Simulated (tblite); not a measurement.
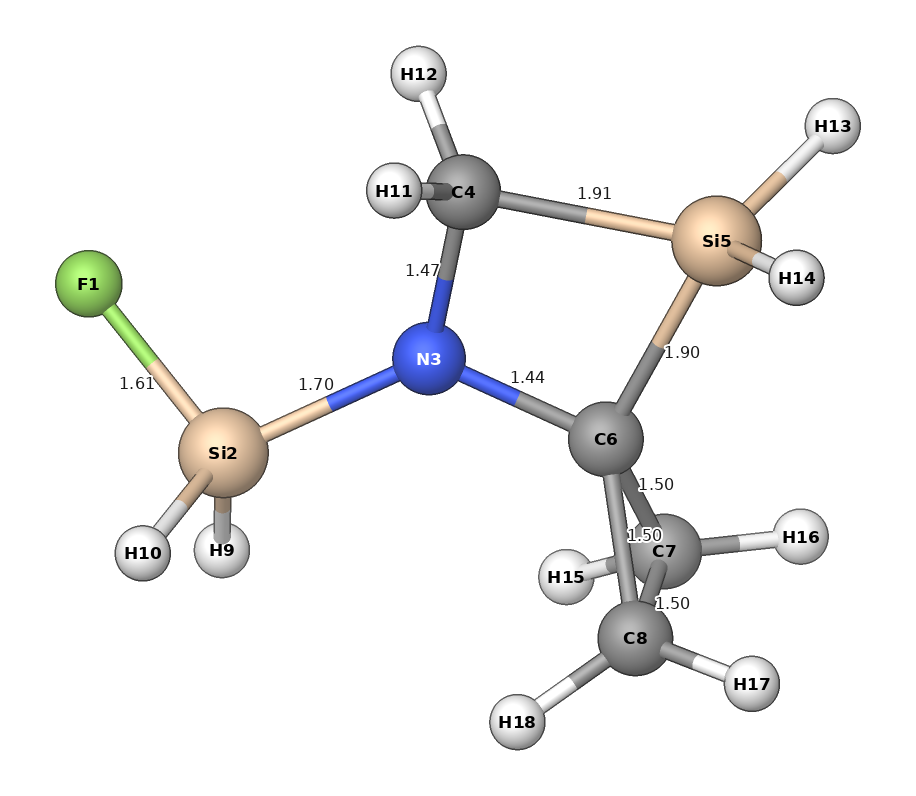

Bond lengths are marked in Å; every bond is drawn as one stick. The computed structure is the end point of a GFN2-xTB optimisation. A GFN2-xTB frequency run at this geometry shows a minimum.

Question: Assign a bond order to each marked bond.

Answer: F1–Si2 single; Si2–N3 single; N3–C4 single; N3–C6 single; C4–Si5 single; Si5–C6 single; C6–C7 single; C6–C8 single; C7–C8 single.

Question: Give the structure as SMILES.

Answer: F[SiH2]N1C[SiH2]C12CC2

The GFN2-xTB harmonic vibrations run behind this (18 atoms in its input) took 0.8 s on one thread of Arm Neoverse V1, with a peak memory of 0.18 GiB. The host was shared, so the time is rough.
